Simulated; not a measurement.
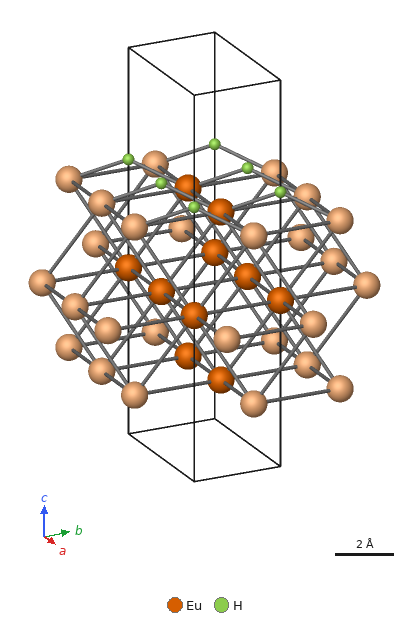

The input geometry (ball-and-stick view of the 2 × 1 repeat of the cell, with the vacuum cut short, seen slightly off an axis; neighbours outside the cell are drawn fainter).

Eu3H: single-point calculation (part 1 of 3)

Eu3H (slab, 4 atoms in the cell), computed with DFT, PBE, plane waves, PAW, spin-polarised.

Figures and captions count atoms from 1; the log counts them from 0 in places.

The input:
```yaml
crystal:
  lattice:
    - [3.7975493932, 0.0, 0.0]
    - [-1.2658497977, 3.5803639037, 0.0]
    - [0.0, 0.0, 25.2013721908]
  atoms:
    - { symbol: Eu, position: [0.5, 0.5, 0.3372832216], spin: 7.76 }
    - { symbol: Eu, position: [0.0, 0.0, 0.4575091009], spin: 7.72 }
    - { symbol: Eu, position: [0.5, 0.5, 0.5778110832], spin: 7.76 }
    - { symbol: H, position: [1.0, 1.0, 0.6125314148], spin: 1.0 }
basis:
  ecutwfc: 420
kpoints:
  mp_grid: { grid: [12, 12, 1] }
hamiltonian:
  xc: pbe
scf:
  occupations: { method: gaussian, width: 0.1 }
  lower_state_search: "off"
output:
  forces: true
  eigenvalues: true
magnetization:
  spin_polarized: true
efield:
  axis: 3
  dipole_correction: true
  ramp_width: 0.04
```

Machine: 4 threads of Arm Neoverse V2, 24 GiB of memory available, shared host.

Run as:
```bash
dft run input.yaml --threads 4 --pin off --max-ram 10240MiB --backend cpu --events-out ev --progress --plain --runs-dir out
```

What the program printed:
```
Engine: dft, aarch64-unknown-linux-gnu
Pseudopotentials: kind: paw
Pseudopotential: Eu, paw, valence charge 17, recommended cutoff 420 eV (normal), Eu.paw
Pseudopotential: H, paw, valence charge 1, recommended cutoff 420 eV (normal), H.paw
Functional definition: PBE
  parameter kappa = 0.804
  parameter beta = 0.06672455060314922
  exchange = pbe_x(kappa = kappa, mu = beta*pi^2/3)
  correlation = pbe_c(beta = beta)
Crystal: 4 atoms, lattice volume = 342.653 Å³
Basis set: ecut = 420 eV, 6697 PW (Γ), exchange–correlation on 54×54×360 points (8 copies of the dense FFT grid, shifted against one another)
Bands: 46, of which v1, the nominal top of the filled ones, is band 26 counted from 1 (25 counted from 0)
Symmetry: 4 space group operations
k-points: 43 of 144
Non-local potential: Eu, projectors of the file, l = 0: 3, l = 1: 2, l = 2: 2, l = 3: 3
Non-local potential: H, projectors of the file, l = 0: 2, l = 1: 1
PAW form: soft (Blöchl's): semilocal exchange-correlation on the pseudo side does not see the compensation charge
PAW one-centre angular grid: Eu, 590 points (default); XC on 64 Gauss nodes
PAW one-centre angular grid: H, 110 points (default); XC on 64 Gauss nodes
Initial density: superposition of atomic densities (neutral atoms: chi_scale 0, normalization atom)
Starting moments: Σ|m| = 24.24 μB on 4 of 4 sites
Initial wavefunctions: pseudopotential atomic-orbital guess
Functional: x = pbe(κ = 0.804, μ = 0.2195149727645171), c = pbe(β = 0.06672455060314922)
```

Run time: the run behind this (4 atoms in its input) took 71 s (wall time) on 4 threads of Arm Neoverse V2. The machine was shared with other jobs. The program was a development build.
